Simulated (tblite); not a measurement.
**Geometry relaxation, with input and output: C19H13NS2 (part 1 of 3)**

C19H13NS2, computed with GFN2-xTB geometry optimisation, gas phase (tblite 0.8.0).

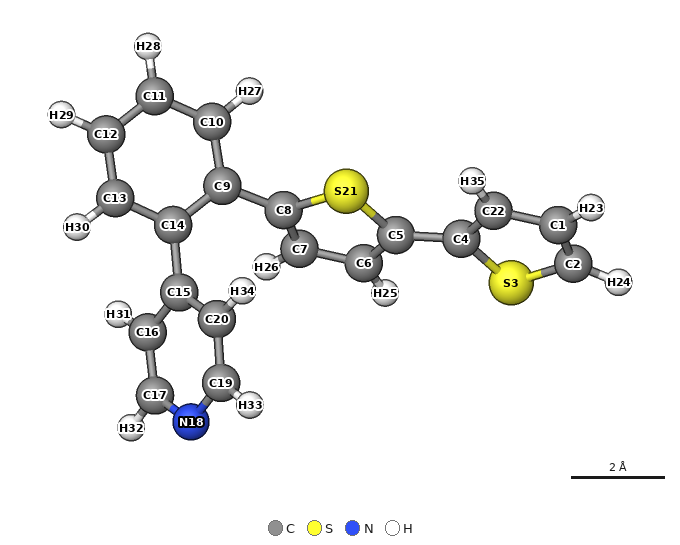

Fig. 1: The input geometry (ball-and-stick view, seen at a tilt; atoms are numbered from 1 in the order of the input).

## Summary

| quantity | value |
| --- | --- |
| outcome | converged |
| total energy | −1542.7946 eV |
| HOMO | −9.95 eV |
| LUMO | −7.61 eV |
| point group | C1 |
| dipole moment | 2.49 D |
| hardware | 1 CPU thread, shared host |
| wall time | 2.2 s |
| peak memory | 0.18 GiB |

## Input
```
{"job": {"kind": "relax", "xc": "GFN2-xTB", "basis": "xTB"}, "charge": 0, "multiplicity": 1}
C      5.740700    -0.665500     1.578300
C      5.895900    -1.870400     0.940700
S      4.556700    -2.276500    -0.018500
C      3.714800    -0.820700     0.387100
C      2.398000    -0.528000    -0.135600
C      1.630300    -1.289600    -1.008200
C      0.379400    -0.686000    -1.324300
C      0.208800     0.526800    -0.686000
C     -0.944500     1.432500    -0.737400
C     -0.775100     2.709000    -1.305900
C     -1.838400     3.604800    -1.407800
C     -3.095500     3.238800    -0.938600
C     -3.288700     1.979700    -0.368900
C     -2.224200     1.054400    -0.264400
C     -2.500900    -0.250400     0.355700
C     -3.335300    -1.184800    -0.268300
C     -3.563900    -2.402800     0.343300
N     -3.032400    -2.761600     1.528900
C     -2.231100    -1.848500     2.128800
C     -1.939700    -0.604400     1.593200
S      1.561400     0.923600     0.276100
C      4.481100    -0.061100     1.261000
H      6.479900    -0.223900     2.246000
H      6.741900    -2.547000     1.004600
H      1.946900    -2.243900    -1.403500
H     -0.366400    -1.131900    -1.974300
H      0.203200     3.011200    -1.689400
H     -1.682400     4.587300    -1.847100
H     -3.924500     3.937000    -1.012200
H     -4.274800     1.717100    -0.001800
H     -3.788000    -0.968900    -1.235300
H     -4.205500    -3.150700    -0.118400
H     -1.811900    -2.157400     3.078100
H     -1.290300     0.076000     2.132000
H      4.167800     0.895500     1.657600
```

The first line tells a small driver script what to run in tblite; the rest is the geometry in Å.

Launch command:
```bash
OMP_NUM_THREADS=1 python <driver script> task.json out
```

## What the program printed
```
step      E/eV     max force
  0   -1542.49628    1.615
  1   -1542.62271    0.543
  2   -1542.65135    0.273
  3   -1542.66872    0.222
  4   -1542.67932    0.214
  5   -1542.68673    0.162
  6   -1542.69237    0.186
  7   -1542.69805    0.173
  8   -1542.70246    0.111
  9   -1542.70572    0.106
 10   -1542.70826    0.116
 11   -1542.71034    0.118
 12   -1542.71196    0.084
 13   -1542.71273    0.082
 14   -1542.71423    0.074
 15   -1542.71480    0.067
 16   -1542.71593    0.054
 17   -1542.71668    0.065
 18   -1542.71778    0.063
 19   -1542.71895    0.072
 20   -1542.72031    0.096
 21   -1542.72172    0.099
 22   -1542.72338    0.098
 23   -1542.72562    0.112
 24   -1542.72878    0.129
 25   -1542.73246    0.151
 26   -1542.73544    0.126
 27   -1542.73723    0.086
 28   -1542.73856    0.087
 29   -1542.74035    0.116
 30   -1542.74318    0.178
 31   -1542.74710    0.184
 32   -1542.75116    0.123
 33   -1542.75455    0.097
 34   -1542.75736    0.111
 35   -1542.76022    0.151
 36   -1542.76354    0.129
 37   -1542.76679    0.139
 38   -1542.76939    0.114
 39   -1542.77146    0.110
 40   -1542.77313    0.099
 41   -1542.77458    0.074
 42   -1542.77572    0.064
 43   -1542.77655    0.068
 44   -1542.77731    0.067
 45   -1542.77799    0.055
 46   -1542.77853    0.060
 47   -1542.77895    0.040
 48   -1542.77929    0.041
 49   -1542.77957    0.035
 50   -1542.77984    0.035
 51   -1542.78013    0.036
 52   -1542.78048    0.037
 53   -1542.78087    0.039
 54   -1542.78124    0.038
 55   -1542.78158    0.035
 56   -1542.78188    0.031
 57   -1542.78217    0.031
 58   -1542.78245    0.031
 59   -1542.78276    0.036
 60   -1542.78317    0.043
 61   -1542.78367    0.051
 62   -1542.78414    0.042
 63   -1542.78448    0.042
 64   -1542.78475    0.048
 65   -1542.78506    0.046
 66   -1542.78545    0.040
 67   -1542.78582    0.033
 68   -1542.78609    0.029
 69   -1542.78630    0.024
 70   -1542.78654    0.028
 71   -1542.78681    0.030
 72   -1542.78707    0.030
 73   -1542.78727    0.025
 74   -1542.78746    0.025
 75   -1542.78768    0.033
 76   -1542.78793    0.029
 77   -1542.78816    0.023
 78   -1542.78837    0.032
 79   -1542.78860    0.038
 80   -1542.78889    0.031
 81   -1542.78919    0.035
 82   -1542.78946    0.030
 83   -1542.78973    0.034
 84   -1542.79007    0.038
 85   -1542.79048    0.037
 86   -1542.79087    0.033
 87   -1542.79116    0.034
 88   -1542.79143    0.041
 89   -1542.79173    0.041
 90   -1542.79207    0.036
 91   -1542.79241    0.034
 92   -1542.79275    0.046
 93   -1542.79310    0.048
 94   -1542.79347    0.036
 95   -1542.79378    0.030
 96   -1542.79403    0.037
 97   -1542.79422    0.036
 98   -1542.79439    0.028
 99   -1542.79452    0.022
100   -1542.79463    0.019
```

## Trajectory as extended XYZ (Å, eV, eV/Å), 23 of the 24 frames kept, from step=0 to step=100
```
35
Properties=species:S:1:pos:R:3:forces:R:3 step=0 energy=-1542.49628
C     5.7407   -0.6655    1.5783   -0.6560   0.0190  -0.3310
C     5.8959   -1.8704    0.9407    0.6130   0.5060   0.6800
S     4.5567   -2.2765   -0.0185   -0.3790  -0.4310  -0.4890
C     3.7148   -0.8207    0.3871   -0.0150   0.7140   0.5120
C     2.3980   -0.5280   -0.1356    0.1220  -0.8190  -0.5000
C     1.6303   -1.2896   -1.0082   -0.2530   0.5520   0.1750
C     0.3794   -0.6860   -1.3243    0.4440   0.0620   0.5270
C     0.2088    0.5268   -0.6860   -0.6320  -0.7870  -0.5530
C    -0.9445    1.4325   -0.7374   -0.4850   0.4190  -0.1630
C    -0.7751    2.7090   -1.3059   -0.2220   0.0230   0.0890
C    -1.8384    3.6048   -1.4078    0.1540  -0.3380   0.1370
C    -3.0955    3.2388   -0.9386    0.1380  -0.3290   0.1360
C    -3.2887    1.9797   -0.3689    0.6520   0.0050  -0.2820
C    -2.2242    1.0544   -0.2644   -0.2180   1.0230  -0.3550
C    -2.5009   -0.2504    0.3557    0.2290  -0.4430   0.2460
C    -3.3353   -1.1848   -0.2683    0.0870   0.2580  -0.0770
C    -3.5639   -2.4028    0.3433    0.3660  -0.4790   1.0740
N    -3.0324   -2.7616    1.5289    0.4220   1.4760  -0.5030
C    -2.2311   -1.8485    2.1288   -0.8070  -0.8510  -0.6870
C    -1.9397   -0.6044    1.5932   -0.1540  -0.0900  -0.3090
S     1.5614    0.9236    0.2761    0.4990   0.5100   0.5130
C     4.4811   -0.0611    1.2610    0.4130  -0.4910  -0.1250
H     6.4799   -0.2239    2.2460   -0.3750  -0.1970  -0.3330
H     6.7419   -2.5470    1.0046   -0.3530   0.2530  -0.0630
H     1.9469   -2.2439   -1.4035   -0.0050   0.1840   0.0880
H    -0.3664   -1.1319   -1.9743    0.2750   0.1610   0.2070
H     0.2032    3.0112   -1.6894   -0.3260  -0.2410   0.2170
H    -1.6824    4.5873   -1.8471   -0.0240  -0.2670   0.0930
H    -3.9245    3.9370   -1.0122    0.1490  -0.1840   0.0390
H    -4.2748    1.7171   -0.0018    0.2020  -0.0890  -0.0220
H    -3.7880   -0.9689   -1.2353    0.1400   0.0160   0.2800
H    -4.2055   -3.1507   -0.1184    0.1420   0.1330   0.1090
H    -1.8119   -2.1574    3.0781   -0.0560  -0.0150  -0.0570
H    -1.2903    0.0760    2.1320   -0.0930  -0.0420  -0.1550
H     4.1678    0.8955    1.6576    0.0070  -0.2200  -0.1170
35
Properties=species:S:1:pos:R:3:forces:R:3 step=1 energy=-1542.62271
C     5.7313   -0.6653    1.5736    0.0210   0.0720   0.0640
C     5.9046   -1.8631    0.9504   -0.0550   0.0730   0.0540
S     4.5513   -2.2827   -0.0255   -0.0370  -0.0530  -0.0760
C     3.7146   -0.8105    0.3944   -0.1260   0.0030   0.0050
C     2.3997   -0.5397   -0.1427    0.2350  -0.0430   0.0350
C     1.6267   -1.2818   -1.0057    0.1550  -0.1940  -0.0360
C     0.3857   -0.6852   -1.3168   -0.1520  -0.1720   0.0330
C     0.1997    0.5155   -0.6939   -0.3990   0.1380   0.0890
C    -0.9514    1.4385   -0.7398   -0.0960   0.0250  -0.1740
C    -0.7783    2.7093   -1.3046    0.0080  -0.0100   0.0290
C    -1.8362    3.6000   -1.4058   -0.0730  -0.0560   0.0860
C    -3.0935    3.2341   -0.9367    0.1550   0.0370  -0.0350
C    -3.2794    1.9798   -0.3729   -0.1620   0.0800  -0.0570
C    -2.2273    1.0690   -0.2695    0.0490  -0.0210   0.0210
C    -2.4976   -0.2567    0.3592    0.1600   0.2180  -0.2520
C    -3.3341   -1.1811   -0.2694    0.0340  -0.3150   0.2620
C    -3.5587   -2.4096    0.3586   -0.0240   0.4210  -0.3430
N    -3.0264   -2.7405    1.5217   -0.0160  -0.0320   0.0000
C    -2.2426   -1.8607    2.1190    0.2310   0.3720   0.0430
C    -1.9419   -0.6057    1.5888   -0.0160  -0.2620   0.0640
S     1.5685    0.9308    0.2834    0.1500   0.1050   0.0980
C     4.4870   -0.0681    1.2592   -0.1020   0.2130   0.0330
H     6.4746   -0.2267    2.2412   -0.4030  -0.1530  -0.3210
H     6.7368   -2.5434    1.0037   -0.1110   0.1290  -0.0020
H     1.9468   -2.2412   -1.4022   -0.0810   0.3110   0.1220
H    -0.3625   -1.1296   -1.9714    0.3470   0.1480   0.2490
H     0.1985    3.0078   -1.6863   -0.2350  -0.2030   0.1760
H    -1.6827    4.5835   -1.8457   -0.0220  -0.2770   0.1020
H    -3.9223    3.9344   -1.0117    0.1740  -0.2140   0.0430
H    -4.2719    1.7158   -0.0021    0.3750  -0.0470  -0.0910
H    -3.7860   -0.9686   -1.2313    0.0760   0.0390   0.1550
H    -4.2034   -3.1488   -0.1168    0.1740   0.1040   0.2000
H    -1.8127   -2.1576    3.0773   -0.1790  -0.0130  -0.2620
H    -1.2916    0.0754    2.1298   -0.1320  -0.1050  -0.1730
H     4.1679    0.8923    1.6559    0.0760  -0.3180  -0.1390
35
Properties=species:S:1:pos:R:3:forces:R:3 step=2 energy=-1542.65135
C     5.7300   -0.6642    1.5737   -0.1170   0.0080  -0.0520
C     5.9053   -1.8609    0.9528   -0.2060   0.0120  -0.0710
S     4.5499   -2.2844   -0.0277    0.0310   0.0530   0.0300
C     3.7128   -0.8087    0.3957    0.0210  -0.1040  -0.0020
C     2.4033   -0.5423   -0.1434    0.0380   0.0980   0.0250
C     1.6283   -1.2832   -1.0058    0.0520   0.0420   0.0630
C     0.3846   -0.6875   -1.3150    0.0160   0.0400   0.2230
C     0.1926    0.5156   -0.6939   -0.0940   0.0310   0.1470
C    -0.9540    1.4398   -0.7426   -0.0580  -0.0380  -0.1210
C    -0.7787    2.7092   -1.3040   -0.0740  -0.0170   0.0410
C    -1.8369    3.5984   -1.4043    0.0260  -0.0320   0.0470
C    -3.0910    3.2338   -0.9369    0.0370   0.0070   0.0000
C    -3.2801    1.9809   -0.3744   -0.0080   0.0240  -0.0580
C    -2.2271    1.0711   -0.2700   -0.0220  -0.0590   0.0210
C    -2.4948   -0.2547    0.3562    0.1150   0.0510  -0.1090
C    -3.3334   -1.1849   -0.2658    0.1050   0.1310   0.0010
C    -3.5581   -2.4048    0.3563   -0.0220   0.1000  -0.0940
N    -3.0256   -2.7374    1.5205   -0.0270  -0.0500  -0.0030
C    -2.2412   -1.8574    2.1180    0.1060   0.1180   0.0420
C    -1.9425   -0.6096    1.5890    0.0410   0.0900  -0.1450
S     1.5719    0.9336    0.2860    0.0070  -0.0260  -0.0500
C     4.4865   -0.0662    1.2594   -0.0810   0.0050  -0.0660
H     6.4679   -0.2293    2.2358   -0.2230  -0.0380  -0.1530
H     6.7344   -2.5410    1.0035   -0.0380   0.0810   0.0120
H     1.9456   -2.2364   -1.4003   -0.0180   0.1090   0.0360
H    -0.3569   -1.1271   -1.9673    0.1760   0.0300   0.1010
H     0.1944    3.0043   -1.6833   -0.0980  -0.1480   0.1170
H    -1.6831    4.5789   -1.8441   -0.0110  -0.1910   0.0700
H    -3.9195    3.9309   -1.0109    0.1200  -0.1500   0.0310
H    -4.2661    1.7149   -0.0035    0.2160  -0.0650  -0.0430
H    -3.7846   -0.9680   -1.2284    0.0740   0.0200   0.1650
H    -4.2006   -3.1470   -0.1137    0.1330   0.0820   0.1560
H    -1.8154   -2.1578    3.0734   -0.1300  -0.0220  -0.1720
H    -1.2937    0.0738    2.1269   -0.1000  -0.0870  -0.1380
H     4.1691    0.8873    1.6537    0.0110  -0.1060  -0.0510
35
Properties=species:S:1:pos:R:3:forces:R:3 step=3 energy=-1542.66872
C     5.7260   -0.6635    1.5722   -0.1650  -0.0330  -0.1060
C     5.9018   -1.8590    0.9531   -0.1590  -0.0860  -0.1130
S     4.5495   -2.2846   -0.0286    0.0100   0.0500   0.0260
C     3.7125   -0.8093    0.3969    0.0000  -0.1410  -0.0670
C     2.4059   -0.5422   -0.1438   -0.0230   0.1610   0.0470
C     1.6298   -1.2822   -1.0042    0.0090   0.1250   0.1070
C     0.3851   -0.6874   -1.3087    0.0350   0.0680   0.2080
C     0.1866    0.5153   -0.6914    0.0910   0.0430   0.1960
C    -0.9570    1.4401   -0.7467   -0.0430  -0.1190  -0.0190
C    -0.7808    2.7088   -1.3027   -0.0500  -0.0670   0.0370
C    -1.8364    3.5966   -1.4024    0.0050  -0.0250   0.0390
C    -3.0889    3.2334   -0.9368    0.0220  -0.0460   0.0160
C    -3.2797    1.9819   -0.3767    0.1070  -0.0440  -0.0410
C    -2.2278    1.0720   -0.2703    0.0020  -0.0420  -0.0300
C    -2.4908   -0.2533    0.3529    0.0610   0.0210  -0.0570
C    -3.3307   -1.1833   -0.2644    0.0960   0.1610  -0.0480
C    -3.5579   -2.4012    0.3547    0.0780   0.0660   0.0760
N    -3.0253   -2.7353    1.5193    0.0050  -0.0010   0.0160
C    -2.2394   -1.8545    2.1176   -0.0460   0.0330  -0.1490
C    -1.9421   -0.6094    1.5854    0.0430   0.0730  -0.1370
S     1.5741    0.9348    0.2867   -0.0670  -0.0390  -0.0860
C     4.4850   -0.0660    1.2578   -0.0660  -0.0710  -0.0860
H     6.4597   -0.2316    2.2298   -0.0670   0.0560  -0.0110
H     6.7321   -2.5378    1.0037   -0.0360   0.0790   0.0160
H     1.9447   -2.2317   -1.3986    0.0190  -0.0090  -0.0130
H    -0.3503   -1.1252   -1.9631    0.0790  -0.0330   0.0310
H     0.1901    2.9992   -1.6792    0.0240  -0.0920   0.0610
H    -1.6835    4.5724   -1.8417    0.0140  -0.0480   0.0150
H    -3.9155    3.9259   -1.0099    0.0130  -0.0410   0.0150
H    -4.2586    1.7130   -0.0050    0.0410  -0.0820   0.0070
H    -3.7822   -0.9673   -1.2232    0.0250   0.0470   0.0530
H    -4.1963   -3.1443   -0.1088    0.0370   0.0100   0.0670
H    -1.8195   -2.1584    3.0679   -0.0450  -0.0380  -0.0140
H    -1.2969    0.0711    2.1225   -0.0030   0.0130  -0.0650
H     4.1698    0.8825    1.6514   -0.0480   0.0530   0.0080
35
Properties=species:S:1:pos:R:3:forces:R:3 step=4 energy=-1542.67932
C     5.7204   -0.6637    1.5693   -0.0880  -0.0600  -0.0810
C     5.8972   -1.8595    0.9515   -0.1000  -0.0700  -0.0820
S     4.5491   -2.2841   -0.0291   -0.0500  -0.0200  -0.0390
C     3.7117   -0.8121    0.3963   -0.0240  -0.0850  -0.0760
C     2.4076   -0.5395   -0.1432   -0.0490   0.1380   0.0380
C     1.6311   -1.2795   -1.0013   -0.0160   0.0880   0.0870
C     0.3857   -0.6867   -1.3010    0.0240   0.0600   0.1550
C     0.1839    0.5162   -0.6861    0.1430   0.0020   0.1600
C    -0.9599    1.4380   -0.7497    0.0360  -0.0990   0.0400
C    -0.7828    2.7072   -1.3012   -0.0160  -0.0990   0.0270
C    -1.8363    3.5948   -1.4003    0.0420  -0.0190   0.0110
C    -3.0868    3.2322   -0.9364   -0.0370  -0.0490   0.0240
C    -3.2775    1.9818   -0.3790    0.0720  -0.0910  -0.0010
C    -2.2280    1.0721   -0.2712    0.0250  -0.0560  -0.0560
C    -2.4869   -0.2516    0.3493    0.0270   0.0050  -0.0090
C    -3.3272   -1.1805   -0.2637    0.0590   0.1230  -0.0790
C    -3.5559   -2.3967    0.3549    0.0560  -0.0250   0.0890
N    -3.0248   -2.7335    1.5188   -0.0030   0.0090  -0.0040
C    -2.2392   -1.8516    2.1138   -0.0330  -0.0480  -0.0640
C    -1.9411   -0.6090    1.5811    0.0640   0.0940  -0.1180
S     1.5745    0.9353    0.2859   -0.0570   0.0340  -0.0260
C     4.4829   -0.0668    1.2554   -0.0930  -0.0550  -0.0770
H     6.4528   -0.2321    2.2254   -0.0140   0.0820   0.0350
H     6.7296   -2.5341    1.0040   -0.0160   0.0490   0.0130
H     1.9444   -2.2284   -1.3975    0.0260  -0.0210  -0.0140
H    -0.3441   -1.1243   -1.9594    0.0250  -0.0550   0.0090
H     0.1875    2.9941   -1.6752    0.0890  -0.0560   0.0300
H    -1.6835    4.5673   -1.8398    0.0320   0.0460  -0.0180
H    -3.9127    3.9218   -1.0090   -0.0460   0.0170   0.0080
H    -4.2529    1.7101   -0.0059   -0.0370  -0.0810   0.0250
H    -3.7802   -0.9658   -1.2191   -0.0130   0.0660  -0.0360
H    -4.1929   -3.1424   -0.1044    0.0060   0.0120   0.0240
H    -1.8230   -2.1595    3.0641   -0.0180  -0.0070   0.0040
H    -1.2989    0.0698    2.1183    0.0590   0.0710  -0.0170
H     4.1694    0.8801    1.6500   -0.0760   0.1000   0.0190
35
Properties=species:S:1:pos:R:3:forces:R:3 step=5 energy=-1542.68673
C     5.7154   -0.6648    1.5661   -0.0420  -0.0260  -0.0360
C     5.8921   -1.8608    0.9491   -0.0330  -0.0390  -0.0370
S     4.5475   -2.2846   -0.0307   -0.1000  -0.0820  -0.0970
C     3.7104   -0.8154    0.3944   -0.0440   0.0040  -0.0560
C     2.4083   -0.5352   -0.1419   -0.0600   0.0670   0.0060
C     1.6320   -1.2767   -0.9978   -0.0250   0.0370   0.0590
C     0.3861   -0.6855   -1.2930    0.0030  -0.0050   0.0650
C     0.1840    0.5170   -0.6793    0.1020  -0.0200   0.0950
C    -0.9611    1.4349   -0.7512    0.0850  -0.0620   0.0820
C    -0.7844    2.7040   -1.2996    0.0520  -0.0680  -0.0060
C    -1.8355    3.5931   -1.3986    0.0180  -0.0240   0.0000
C    -3.0859    3.2306   -0.9358   -0.0250  -0.0460   0.0150
C    -3.2753    1.9799   -0.3805    0.0140  -0.0830   0.0120
C    -2.2274    1.0709   -0.2729    0.0390  -0.0400  -0.0680
C    -2.4835   -0.2498    0.3462   -0.0040  -0.0200   0.0020
C    -3.3238   -1.1770   -0.2643    0.0020   0.0030  -0.0630
C    -3.5538   -2.3934    0.3558    0.0260  -0.0160   0.0150
N    -3.0247   -2.7323    1.5183    0.0170   0.0270   0.0130
C    -2.2388   -1.8498    2.1107   -0.0060  -0.0190  -0.0460
C    -1.9392   -0.6074    1.5761    0.0760   0.0070  -0.0080
S     1.5742    0.9369    0.2854    0.0010   0.1110   0.0620
C     4.4791   -0.0678    1.2523   -0.0640  -0.0260  -0.0360
H     6.4470   -0.2312    2.2223   -0.0130   0.0670   0.0280
H     6.7274   -2.5304    1.0044   -0.0050   0.0180   0.0030
H     1.9445   -2.2258   -1.3967    0.0230   0.0070   0.0050
H    -0.3387   -1.1245   -1.9562    0.0030  -0.0450   0.0250
H     0.1872    2.9891   -1.6716    0.0950  -0.0420   0.0220
H    -1.6829    4.5643   -1.8388    0.0430   0.0760  -0.0250
H    -3.9114    3.9190   -1.0080   -0.0730   0.0410   0.0080
H    -4.2489    1.7065   -0.0062   -0.0690  -0.0790   0.0300
H    -3.7790   -0.9633   -1.2168   -0.0340   0.0750  -0.0900
H    -4.1900   -3.1405   -0.1005   -0.0210   0.0120  -0.0130
H    -1.8261   -2.1603    3.0609    0.0100   0.0160   0.0310
H    -1.2993    0.0702    2.1149    0.0940   0.0990   0.0050
H     4.1677    0.8797    1.6490   -0.0840   0.0760  -0.0010
```

Hardware used: one thread of Arm Neoverse V2. The machine was shared with other jobs.
